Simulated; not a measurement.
## C on Mo(100): change of the work function

How does C on the hollow site change the work function of Mo(100) as the layer fills?

Main program and level: unnamed code; plane-wave DFT, PBE, built-in PAW.

### Step 1. Starting point

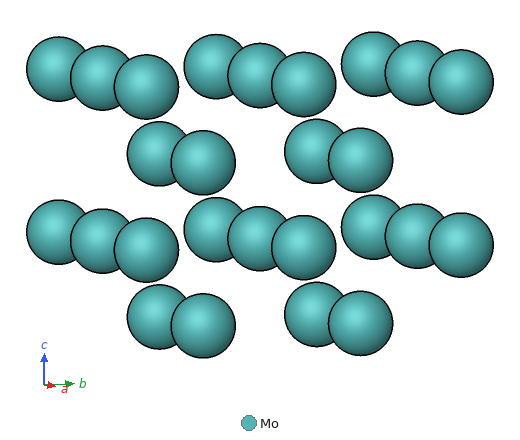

The cell as given, from the side, with the c axis up (molybdenum teal). 2×2×1 cells are drawn. Some periodic images of atoms are drawn too.

The cell holds 4 atoms: 4 Mo. Its edges and angles: a = 3.150 Å, b = 3.150 Å, c = 22.725 Å, α = 90.0°, β = 90.0°, γ = 90.0°. Vacuum lies along c.

### Step 2. The clean slab

The bare slab comes first, as the zero from which every change is counted. The two lowest layers are held at bulk places and the upper ones relax. The dipole correction removes the false field that a one-sided slab makes across the periodic vacuum, so each face gets a flat vacuum level of its own.

Input file input.yaml:

```yaml
crystal:
  lattice:
    - [3.15, 0.0, 0.0]
    - [0.0, 3.15, 0.0]
    - [0.0, 0.0, 22.725]
  atoms:
    - { symbol: Mo, position: [0.5, 0.5, 0.396039604] }
    - { symbol: Mo, position: [0.0, 0.0, 0.4653465347] }
    - { symbol: Mo, position: [0.5, 0.5, 0.5346534653] }
    - { symbol: Mo, position: [0.0, 0.0, 0.603960396] }
kpoints:
  mp_grid: { grid: [12, 12, 1] }
hamiltonian:
  xc: pbe
scf:
  occupations: { method: fermi_dirac, width: 0.1 }
  convergence: { dr2_threshold: 1.0e-08 }
efield:
  axis: 3
  dipole_correction: true
  ramp_position: 0.97
  ramp_width: 0.06
relax:
  f_tol: 0.02
  max_steps: 60
  constraints: [{ sites: [0, 1] }]
output:
  write_potential: true
  write_density: true
  volumetric_format: npy
```

The run is started by

```sh
$ dft run input.yaml --threads 4 --pin off --max-ram 16384MiB --backend cpu --events-out ev --progress --plain --runs-dir out
```

Numbers of over 12 decimals in the logs are rounded to 6 here.

The program printed:

```text
Engine: dft, aarch64-unknown-linux-gnu
Pseudopotentials: kind: paw
Pseudopotential: Mo, paw, valence charge 14, recommended cutoff 420 eV (normal), Mo.paw
Functional definition: PBE
  parameter kappa = 0.804
  parameter beta = 0.066725
  exchange = pbe_x(kappa = kappa, mu = beta*pi^2/3)
  correlation = pbe_c(beta = beta)
Crystal: 4 atoms, lattice volume = 225.489 Å³
Basis set: ecut = 420 eV, 4451 PW (Γ), exchange–correlation on 48×48×320 points (8 copies of the dense FFT grid, shifted against one another)
Bands: 34, of which v1, the nominal top of the filled ones, is band 28 counted from 1 (27 counted from 0)
Symmetry: 8 space group operations
k-points: 28 of 144
Non-local potential: Mo, projectors of the file, l = 0: 3, l = 1: 2, l = 2: 2, l = 3: 1
PAW form: soft (Blöchl's): semilocal exchange-correlation on the pseudo side does not see the compensation charge
PAW one-centre angular grid: Mo, 590 points (default); XC on 64 Gauss nodes
Initial density: superposition of atomic densities (neutral atoms: chi_scale 0, normalization atom), corrected by the library's trained network
Initial wavefunctions: pseudopotential atomic-orbital guess
Functional: x = pbe(κ = 0.804, μ = 0.219515), c = pbe(β = 0.066725)
SCF iter   1: F=—  HF=-19819.857183 eV  |F-HF|=—  |Δ(HF+E_count)|=         —  Δρ=6.46e-3  dr2=1.68e-1  ethr=1.77e-3  p=0.000 e·Å  D=5.31e-14 V/Å  ΔV_dip=-0.00 eV  dr2_dipole=4.23e-8  V_vac-E_F(+/−)=4.13/4.13 eV  ⟨swp⟩=7.9  Hψ=4534  notcnv=0
efield: sawtooth ramp at fractional position 0.9700 (set: `efield.ramp_position`, or a place that a band, a saddle search or an elastic batch's reference lends), width 0.0600; the density the first Hamiltonian is built on has a dipole p = 0.000 e·Å; the dipole correction subtracts the counter field D = 5.31e-14 V/Å, which shifts the + side's vacuum level by -0.00 eV against the − side's; the planar-averaged density in the ramp window peaks in size at 6.3e-6 e/Å³
preconditioner: auto → LDOS  [metal: Δε(μ)=0.004 eV  Ē_g=3.404 eV  σ=0.100 eV  W_gap=0.01  n_scr=42 (ndim 8)  ℏωp=12.1 eV  f_vac=0.620  D(μ)=5.04/eV (n_scr^D=18)  β→1.0]
SCF iter   2: F=—  HF=-19819.835507 eV  |F-HF|=—  |Δ(HF+E_count)|=   2.17e-2  Δρ=3.81e-3  dr2=6.65e-2  ethr=2.99e-4  p=-0.000 e·Å  D=-4.00e-6 V/Å  ΔV_dip=0.00 eV  dr2_dipole=5.03e-8  V_vac-E_F(+/−)=3.88/3.88 eV  ⟨swp⟩=2.1  Hψ=1706  notcnv=0
SCF iter   3: F=—  HF=-19819.832402 eV  |F-HF|=—  |Δ(HF+E_count)|=   3.10e-3  Δρ=9.68e-4  dr2=4.70e-3  ethr=1.19e-4  p=0.000 e·Å  D=4.44e-7 V/Å  ΔV_dip=-0.00 eV  dr2_dipole=8.26e-9  V_vac-E_F(+/−)=3.92/3.92 eV  ⟨swp⟩=2.0  Hψ=1362  notcnv=0
SCF iter   4: F=—  HF=-19819.832390 eV  |F-HF|=—  |Δ(HF+E_count)|=   1.28e-5  Δρ=2.83e-4  dr2=4.47e-4  ethr=8.39e-6  p=0.000 e·Å  D=1.14e-6 V/Å  ΔV_dip=-0.00 eV  dr2_dipole=1.89e-12  V_vac-E_F(+/−)=3.88/3.88 eV  ⟨swp⟩=2.2  Hψ=1282  notcnv=0
SCF iter   5: F=—  HF=-19819.832356 eV  |F-HF|=—  |Δ(HF+E_count)|=   3.39e-5  Δρ=7.75e-5  dr2=1.80e-5  ethr=7.98e-7  p=0.000 e·Å  D=1.07e-6 V/Å  ΔV_dip=-0.00 eV  dr2_dipole=2.30e-11  V_vac-E_F(+/−)=3.87/3.87 eV  ⟨swp⟩=2.6  Hψ=1580  notcnv=0
SCF iter   6: F=—  HF=-19819.832363 eV  |F-HF|=—  |Δ(HF+E_count)|=   7.48e-6  Δρ=2.58e-5  dr2=3.87e-6  ethr=3.22e-8  p=0.000 e·Å  D=6.49e-7 V/Å  ΔV_dip=-0.00 eV  dr2_dipole=3.10e-11  V_vac-E_F(+/−)=3.87/3.87 eV  ⟨swp⟩=2.8  Hψ=1817  notcnv=0
SCF iter   7: F=—  HF=-19819.832426 eV  |F-HF|=—  |Δ(HF+E_count)|=   6.27e-5  Δρ=7.78e-6  dr2=1.65e-7  ethr=6.91e-9  p=0.000 e·Å  D=3.86e-7 V/Å  ΔV_dip=-0.00 eV  dr2_dipole=2.72e-12  V_vac-E_F(+/−)=3.87/3.87 eV  ⟨swp⟩=2.1  Hψ=1328  notcnv=0
SCF iter   8: F=—  HF=-19819.832426 eV  |F-HF|=—  |Δ(HF+E_count)|=   2.54e-7  Δρ=2.79e-6  dr2=1.63e-8  ethr=2.94e-10  p=0.000 e·Å  D=2.09e-7 V/Å  ΔV_dip=-0.00 eV  dr2_dipole=4.63e-13  V_vac-E_F(+/−)=3.87/3.87 eV  ⟨swp⟩=2.8  Hψ=1941  notcnv=0
SCF iter   9: F=-19819.832426 eV  HF=-19819.832426 eV  |F-HF|=1.78e-9  |Δ(HF+E_count)|=   7.14e-8  Δρ=7.77e-7  dr2=2.00e-9  ethr=1.79e-11  p=0.000 e·Å  D=7.87e-8 V/Å  ΔV_dip=-0.00 eV  dr2_dipole=1.30e-14  V_vac-E_F(+/−)=3.87/3.87 eV  ⟨swp⟩=10.3  Hψ=6762  notcnv=0
SCF 1 converged in 9 iterations: F = -19819.832426 eV  dr2 = 2.00e-9
  greatest PAW one-centre occupation: 0.998 electrons in one spin orbital (limit 2), on the Mo atom at site 3 (counted from 0), in its partial waves of l = 0
relax step   1: F+E_penalty+E_count = -19819.83242618 eV  Δ(F+E_penalty+E_count) = +0.000e0 eV  max|allowed force component| = 1.563e0 eV/Å  Δτ_max = 0.0000 Å  (9 SCF iters, accepted)
Initial density: handed on by an earlier stage of this run
Initial wavefunctions: those handed on with the density
iter 1 solved again at ethr=1.37e-3 eV; its pass at ethr=3.10e-3 eV (dr2=7.67e-1 eV) is discarded
SCF iter   1: F=—  HF=-19819.972387 eV  |F-HF|=—  |Δ(HF+E_count)|=         —  Δρ=1.17e-2  dr2=8.97e-1  ethr=1.37e-3  p=0.000 e·Å  D=2.00e-6 V/Å  ΔV_dip=-0.00 eV  dr2_dipole=1.48e-1  V_vac-E_F(+/−)=3.95/3.95 eV  ⟨swp⟩=1.7  Hψ=3994  notcnv=0
efield: sawtooth ramp at fractional position 0.9700 (set: `efield.ramp_position`, or a place that a band, a saddle search or an elastic batch's reference lends), width 0.0600; the density the first Hamiltonian is built on has a dipole p = 0.000 e·Å; the dipole correction subtracts the counter field D = 2.00e-6 V/Å, which shifts the + side's vacuum level by -0.00 eV against the − side's; the planar-averaged density in the ramp window peaks in size at 3.6e-6 e/Å³
preconditioner: auto → LDOS  [metal: Δε(μ)=0.032 eV  Ē_g=3.589 eV  σ=0.100 eV  W_gap=0.08  n_scr=42 (ndim 8)  ℏωp=12.1 eV  f_vac=0.627  D(μ)=4.75/eV (n_scr^D=14)  β→1.0]
SCF iter   2: F=—  HF=-19819.959709 eV  |F-HF|=—  |Δ(HF+E_count)|=   1.27e-2  Δρ=6.99e-3  dr2=2.69e-1  ethr=1.37e-3  p=0.002 e·Å  D=1.33e-3 V/Å  ΔV_dip=-0.03 eV  dr2_dipole=5.55e-5  V_vac-E_F(+/−)=3.83/3.86 eV  ⟨swp⟩=2.6  Hψ=1633  notcnv=0
SCF iter   3: F=—  HF=-19819.938875 eV  |F-HF|=—  |Δ(HF+E_count)|=   2.08e-2  Δρ=3.48e-3  dr2=6.96e-2  ethr=4.81e-4  p=-0.001 e·Å  D=-5.15e-4 V/Å  ΔV_dip=0.01 eV  dr2_dipole=7.95e-4  V_vac-E_F(+/−)=3.89/3.88 eV  ⟨swp⟩=2.3  Hψ=1716  notcnv=0
SCF iter   4: F=—  HF=-19819.932358 eV  |F-HF|=—  |Δ(HF+E_count)|=   6.52e-3  Δρ=5.12e-4  dr2=1.23e-3  ethr=1.24e-4  p=-0.001 e·Å  D=-4.45e-4 V/Å  ΔV_dip=0.01 eV  dr2_dipole=5.08e-6  V_vac-E_F(+/−)=3.88/3.87 eV  ⟨swp⟩=2.0  Hψ=1281  notcnv=0
SCF iter   5: F=—  HF=-19819.932189 eV  |F-HF|=—  |Δ(HF+E_count)|=   1.69e-4  Δρ=2.46e-4  dr2=3.81e-4  ethr=2.19e-6  p=-0.000 e·Å  D=-3.42e-4 V/Å  ΔV_dip=0.01 eV  dr2_dipole=1.77e-5  V_vac-E_F(+/−)=3.88/3.87 eV  ⟨swp⟩=2.1  Hψ=1355  notcnv=0
[...]
SCF iter   4: F=—  HF=-19819.995783 eV  |F-HF|=—  |Δ(HF+E_count)|=   8.35e-4  Δρ=1.70e-4  dr2=7.94e-5  ethr=1.71e-5  p=0.002 e·Å  D=1.50e-3 V/Å  ΔV_dip=-0.03 eV  dr2_dipole=3.57e-8  V_vac-E_F(+/−)=3.83/3.87 eV  ⟨swp⟩=2.1  Hψ=1234  notcnv=0
SCF iter   5: F=—  HF=-19819.995790 eV  |F-HF|=—  |Δ(HF+E_count)|=   7.81e-6  Δρ=6.33e-5  dr2=2.25e-5  ethr=1.42e-7  p=0.002 e·Å  D=1.35e-3 V/Å  ΔV_dip=-0.03 eV  dr2_dipole=2.56e-6  V_vac-E_F(+/−)=3.83/3.86 eV  ⟨swp⟩=2.6  Hψ=1573  notcnv=0
SCF iter   6: F=—  HF=-19819.995792 eV  |F-HF|=—  |Δ(HF+E_count)|=   1.58e-6  Δρ=2.10e-5  dr2=1.94e-6  ethr=4.01e-8  p=0.002 e·Å  D=1.32e-3 V/Å  ΔV_dip=-0.03 eV  dr2_dipole=1.27e-7  V_vac-E_F(+/−)=3.83/3.86 eV  ⟨swp⟩=2.1  Hψ=1228  notcnv=0
SCF iter   7: F=—  HF=-19819.995852 eV  |F-HF|=—  |Δ(HF+E_count)|=   6.03e-5  Δρ=5.32e-6  dr2=1.22e-7  ethr=3.46e-9  p=0.002 e·Å  D=1.32e-3 V/Å  ΔV_dip=-0.03 eV  dr2_dipole=4.36e-9  V_vac-E_F(+/−)=3.83/3.86 eV  ⟨swp⟩=2.4  Hψ=1589  notcnv=0
SCF iter   8: F=—  HF=-19819.995852 eV  |F-HF|=—  |Δ(HF+E_count)|=   1.00e-7  Δρ=1.60e-6  dr2=1.75e-8  ethr=2.18e-10  p=0.002 e·Å  D=1.31e-3 V/Å  ΔV_dip=-0.03 eV  dr2_dipole=3.63e-9  V_vac-E_F(+/−)=3.83/3.86 eV  ⟨swp⟩=2.8  Hψ=1764  notcnv=0
SCF iter   9: F=-19819.995852 eV  HF=-19819.995852 eV  |F-HF|=9.71e-10  |Δ(HF+E_count)|=   8.04e-9  Δρ=5.20e-7  dr2=1.68e-9  ethr=1.79e-11  p=0.002 e·Å  D=1.32e-3 V/Å  ΔV_dip=-0.03 eV  dr2_dipole=8.97e-13  V_vac-E_F(+/−)=3.83/3.86 eV  ⟨swp⟩=9.5  Hψ=6427  notcnv=0
SCF 3 converged in 9 iterations: F = -19819.995852 eV  dr2 = 1.68e-9
relax step   3: F+E_penalty+E_count = -19819.99585247 eV  Δ(F+E_penalty+E_count) = -6.360e-2 eV  max|allowed force component| = 3.074e-2 eV/Å  Δτ_max = 0.0603 Å  (9 SCF iters, accepted)
SCF iter   1: F=—  HF=-19819.996165 eV  |F-HF|=—  |Δ(HF+E_count)|=         —  Δρ=8.57e-4  dr2=8.98e-3  ethr=9.06e-5  p=0.002 e·Å  D=1.32e-3 V/Å  ΔV_dip=-0.03 eV  dr2_dipole=1.81e-3  V_vac-E_F(+/−)=3.83/3.86 eV  ⟨swp⟩=1.9  Hψ=1536  notcnv=0
efield: sawtooth ramp at fractional position 0.9700 (set: `efield.ramp_position`, or a place that a band, a saddle search or an elastic batch's reference lends), width 0.0600; the density the first Hamiltonian is built on has a dipole p = 0.002 e·Å; the dipole correction subtracts the counter field D = 1.32e-3 V/Å, which shifts the + side's vacuum level by -0.03 eV against the − side's; the planar-averaged density in the ramp window peaks in size at 1.1e-6 e/Å³
preconditioner: auto → LDOS  [metal: Δε(μ)=0.033 eV  Ē_g=3.506 eV  σ=0.100 eV  W_gap=0.08  n_scr=42 (ndim 8)  ℏωp=12.1 eV  f_vac=0.625  D(μ)=4.83/eV (n_scr^D=14)  β→1.0]
SCF iter   2: F=—  HF=-19819.996021 eV  |F-HF|=—  |Δ(HF+E_count)|=   1.44e-4  Δρ=5.39e-4  dr2=2.47e-3  ethr=1.60e-5  p=0.001 e·Å  D=1.04e-3 V/Å  ΔV_dip=-0.02 eV  dr2_dipole=2.34e-5  V_vac-E_F(+/−)=3.84/3.86 eV  ⟨swp⟩=1.2  Hψ=1182  notcnv=0
SCF iter   3: F=—  HF=-19819.995899 eV  |F-HF|=—  |Δ(HF+E_count)|=   1.22e-4  Δρ=2.39e-4  dr2=4.91e-4  ethr=4.40e-6  p=0.002 e·Å  D=1.20e-3 V/Å  ΔV_dip=-0.03 eV  dr2_dipole=2.95e-5  V_vac-E_F(+/−)=3.83/3.86 eV  ⟨swp⟩=2.0  Hψ=1265  notcnv=0
SCF iter   4: F=—  HF=-19819.995857 eV  |F-HF|=—  |Δ(HF+E_count)|=   4.24e-5  Δρ=3.09e-5  dr2=3.13e-6  ethr=8.78e-7  p=0.002 e·Å  D=1.22e-3 V/Å  ΔV_dip=-0.03 eV  dr2_dipole=6.45e-9  V_vac-E_F(+/−)=3.83/3.86 eV  ⟨swp⟩=2.3  Hψ=1244  notcnv=0
SCF iter   5: F=—  HF=-19819.995925 eV  |F-HF|=—  |Δ(HF+E_count)|=   6.88e-5  Δρ=1.41e-5  dr2=1.17e-6  ethr=5.58e-9  p=0.002 e·Å  D=1.24e-3 V/Å  ΔV_dip=-0.03 eV  dr2_dipole=4.04e-8  V_vac-E_F(+/−)=3.83/3.86 eV  ⟨swp⟩=3.4  Hψ=1792  notcnv=0
SCF iter   6: F=—  HF=-19819.995926 eV  |F-HF|=—  |Δ(HF+E_count)|=   2.80e-7  Δρ=5.13e-6  dr2=1.86e-7  ethr=2.09e-9  p=0.002 e·Å  D=1.28e-3 V/Å  ΔV_dip=-0.03 eV  dr2_dipole=5.71e-10  V_vac-E_F(+/−)=3.83/3.86 eV  ⟨swp⟩=2.1  Hψ=1172  notcnv=0
SCF iter   7: F=—  HF=-19819.995926 eV  |F-HF|=—  |Δ(HF+E_count)|=   5.30e-8  Δρ=1.57e-6  dr2=1.27e-8  ethr=3.32e-10  p=0.002 e·Å  D=1.30e-3 V/Å  ΔV_dip=-0.03 eV  dr2_dipole=2.23e-9  V_vac-E_F(+/−)=3.83/3.86 eV  ⟨swp⟩=2.1  Hψ=1377  notcnv=0
SCF iter   8: F=-19819.995926 eV  HF=-19819.995926 eV  |F-HF|=1.34e-9  |Δ(HF+E_count)|=   1.53e-8  Δρ=7.40e-7  dr2=3.55e-9  ethr=1.79e-11  p=0.002 e·Å  D=1.31e-3 V/Å  ΔV_dip=-0.03 eV  dr2_dipole=4.23e-10  V_vac-E_F(+/−)=3.83/3.86 eV  ⟨swp⟩=9.5  Hψ=6468  notcnv=0
SCF 4 converged in 8 iterations: F = -19819.995926 eV  dr2 = 3.55e-9
relax step   4: F+E_penalty+E_count = -19819.99592565 eV  Δ(F+E_penalty+E_count) = -7.318e-5 eV  max|allowed force component| = 1.546e-2 eV/Å  Δτ_max = 0.0082 Å  (8 SCF iters, accepted)
NSCF: frozen V_eff on 28 k-points
the band table was solved once a step of the walk had ended and its energy, with any forces and stress, was formed, with the checks that follow a solve (4367 applications of the Hamiltonian). They found nothing against the state; the energy, forces and stress were not computed again (output.eigenvalues in the input reference)
WARN: The output density's exchange-correlation potential varies sharply where the density is thin. Do not read a vacuum level from v_tot or v_xc, or from such a field of the output density. On a cell that repeats whose density bears no net charge and no dipole along the vacuum's axis use v_es (v_loc + v_h of the components); under efield.dipole_correction with no amplitude use v_es + v_field, which holds any externa [...]
SCF converged after 8 iterations
Free energy (F): -19819.995926 eV
Harris-Foulkes:  -19819.995926 eV  (|F-HF|=1.34e-9)
Internal energy: -19819.831584 eV  (E = F + TS)
E sigma→0 (E₀):  -19819.913755 eV
Entropy (-TS):   -0.164342 eV (-41.086 meV/atom)
Fermi energy:    3.091665 eV
Dipole field:    D = 0.001336 V/Å  (p = 0.001665 e·Å, saw-weighted, corrected)
Work function:   Φ+ = 3.8304 eV   Φ− = 3.8607 eV
Levels:          The Fermi level and band energies are counted from a zero that moves with the ramp; work functions are not
--- Per-component energies (eV) ---
  E_band       = -1200.370314
  E_kinetic    = 1757.431237
  E_local      = -61048.384503  (includes V_loc(G=0)·N_el)
  E_nonlocal   = 576.034451
  E_hartree    = 29500.156884
  E_xc         = -728.348904
  E_vxc        = -908.366798  (∫ρ·V_xc dr)
  E_paw        = -12806.173053  (= ΣΔE_a)
  E_vpaw       = -577.392229  (= ΣTr[D̂ρ^β])
  E_aug_tail   = 0.000173  (compensation charges beyond the density's cutoff)
  E_efield     = 0.000001  (sawtooth field / dipole correction)
  E_vefield    = 0.001109  (∫n·V_field dr)
  E_ewald      = 22929.452132
  E_smearing   = -0.164342  (= −TS)
  E_closure    = -0.000000  (closes the sum)
  Σ components = -19819.995926   (vs F -19819.995926, Δ=0.00e0)
--- Forces (eV/Å), atoms counted from 1 ---
  atom   1  Mo     0.00000000     0.00000000     1.65152032
  atom   2  Mo    -0.00000000    -0.00000000    -1.62582730
  atom   3  Mo    -0.00000000     0.00000000    -0.01546452
  atom   4  Mo    -0.00000000    -0.00000000    -0.01025982
  max |Σ_I F_I| component: 3.13e-5 eV/Å
--- Band table (eV; the first three rows and the last of 28) ---
  k-point 0: bands = [... 24 lower, 2.2590, 2.3854, 2.7744, 2.7744, 2.9609, 3.1738, 3.5683, 4.0581, ... 2 higher]
  k-point 1: bands = [... 24 lower, 2.1366, 2.5640, 2.6745, 2.8675, 3.0661, 3.2840, 3.3118, 4.2016, ... 2 higher]
  k-point 2: bands = [... 24 lower, 1.7856, 2.4339, 2.6427, 2.8755, 3.0846, 3.3152, 3.7837, 4.2707, ... 2 higher]
  k-point 27: bands = [... 24 lower, 2.0985, 2.0985, 4.6522, 4.7294, 4.7294, 4.7682, 5.2975, 5.5297, ... 2 higher]
--- Relaxed structure (4 steps of the walk, 4 accepted, 0 SCFs on fresh bases) ---
  F+E_penalty+E_count = -19819.99592565 eV   max|allowed force component| = 1.546e-2 eV/Å
  atoms:
    - { symbol: Mo, position: [0.500000, 0.500000, 0.396039604] }
    - { symbol: Mo, position: [0.0, 0.0, 0.4653465347] }
    - { symbol: Mo, position: [0.500000, 0.500000, 0.537601] }
    - { symbol: Mo, position: [-7.781659398498363e-18, 0, 0.598409] }
```

Wall time 19 s (4 threads of Arm Neoverse V1, shared host); peak memory 0.56 GiB; 71 s of CPU time.

Step by step:

| step | energy less that of the first step (eV) | largest force component (eV/Å) |
| --- | --- | --- |
| 1 | 0.0000 | 1.5631 |
| 2 | -0.0998 | 1.2124 |
| 3 | -0.1634 | 0.0307 |
| 4 | -0.1635 | 0.0155 |

Forces are held to the 8 operations that the run works with; a distortion that breaks them can't arise in this run.

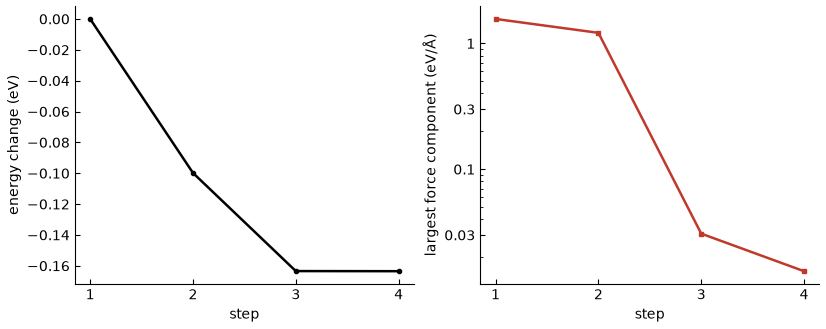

Energy and largest force along the relaxation.

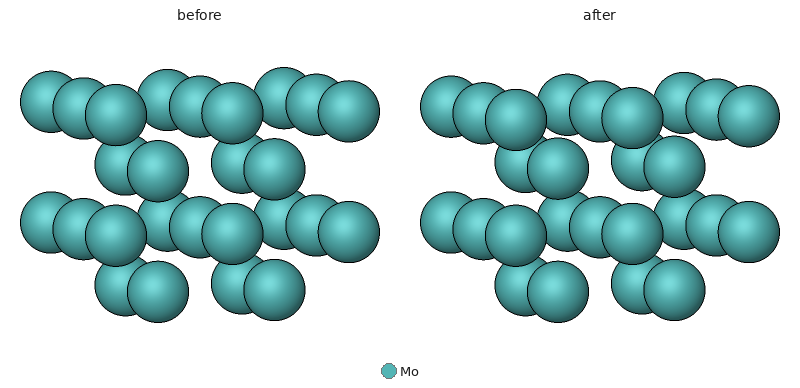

Before and after, at one scale.

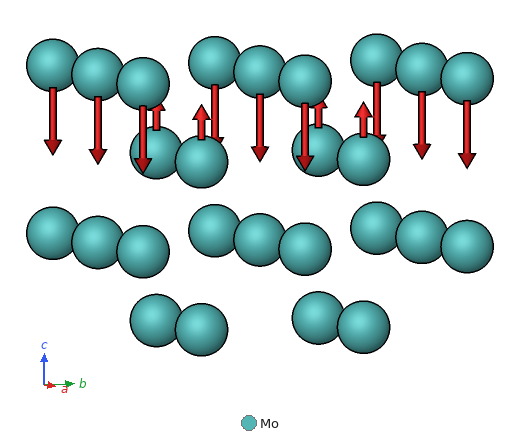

Displacements in the relaxation, exaggerated; the longest in the cell stands for 0.13 Å. 2×2×1 cells are drawn. Some periodic images of atoms are drawn too.

The atoms that moved most (Å):

| atom | dx | dy | dz | length |
| --- | --- | --- | --- | --- |
| Mo4 | 0.000 | 0.000 | -0.126 | 0.126 |
| Mo3 | 0.000 | 0.000 | 0.067 | 0.067 |

Numbers from this step:

- energy at zero smearing: -19819.9138 eV
- work function, upper face: 3.830 eV
- work function, lower face: 3.861 eV
- dipole along the normal: 0.001665 e·Å
- step between the vacuum levels: -0.03036 eV

Running mean over 1.575 Å of the planar mean; the ramp of the sawtooth is left out. Table of electron's electrostatic potential energy less the Fermi level by z:

| z (Å) | electron's electrostatic potential energy less the Fermi level (eV) |
| --- | --- |
| 3 | 3.86 |
| 4 | 3.86 |
| 5 | 3.85 |
| 6 | 3.78 |
| 7 | 3.14 |
| 8 | -2.54 |
| 9 | -11.4 |
| 10 | -12.3 |
| 11 | -12.1 |
| 12 | -12.7 |
| 13 | -14.4 |
| 14 | -9.24 |
| 15 | 1.07 |
| 16 | 3.54 |
| 17 | 3.80 |
| 18 | 3.83 |
| 19 | 3.83 |

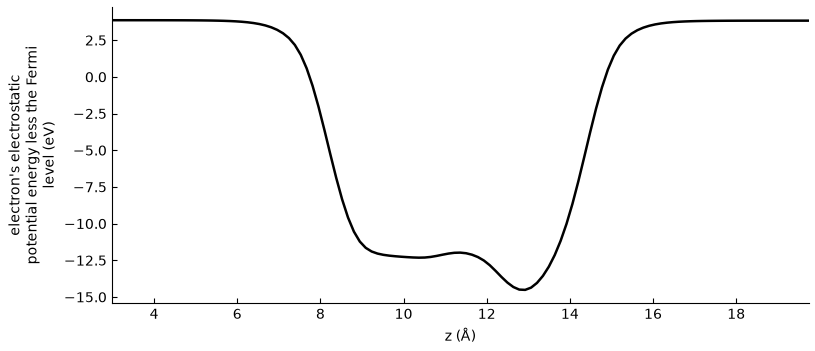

Electron's electrostatic potential energy less the Fermi level, plotted against z.

The relaxation took 4 steps and lowered the energy by 0.16 eV; the largest force on the free atoms ends at 0.015 eV/Å.

The work function of the upper face is 3.83 eV.

(Continued in part 2 of 4.)

[Logs are printed without paths, hosts, clocks, repeated set-up lines and the standing remarks that a program may print on its own settings, such as how far it seeks lower states.]

[Hosts, paths, dates, database ids (printed as entryN), source tags and the programs' standing remarks are cut or masked in the printed files.]

[Maps of the electrostatic potential energy from the program leave out the sawtooth potential of an applied field or a dipole correction, so their vacuum need not be flat; planar profiles and work functions include it.]
